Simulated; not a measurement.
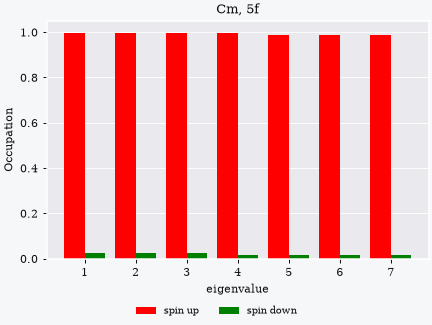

Eigenvalues of the local occupation matrix of the f shell (Löwdin-orthogonalised atomic projectors).

System: CmSi₃, space group Pm-3m, 4 atoms in the cell.

```xyz
4
Lattice="4.3014 0.0000 0.0000 0.0000 4.3014 0.0000 0.0000 0.0000 4.3014" Properties=species:S:1:pos:R:3 pbc="T T T"
Cm    0.0000    0.0000    0.0000
Si    0.0000    2.1507    2.1507
Si    2.1507    2.1507    0.0000
Si    2.1507    0.0000    2.1507
```

DFT PBE+U, scalar-relativistic, plane waves, PAW, Ueff = 4 eV on Cm f, spin-polarised, 4×4×4 k mesh, 420 eV cutoff, Gaussian smearing of 0.1 eV.

Q: How many states of the shell are filled, counting eigenvalues over 0.6?

A: Counting eigenvalues over 0.6 as filled, Cm has 7 filled f states (f⁷), 7 up and 0 down; the eigenvalues sum to 7.1.

The run may have settled in a state above the lowest, so this need not be the ground state. The k mesh is coarse for this system. The cell is at −7 GPa in this functional. Spin-orbit coupling is left out, which matters for Cm.

Run time: the PBE+U single point behind this (4 atoms in its input) took 0.97 s (wall time) on 4 threads of Intel Xeon 6975P-C (Granite Rapids), with a peak memory of 0.44 GiB. The host was shared, and the program was a development build.
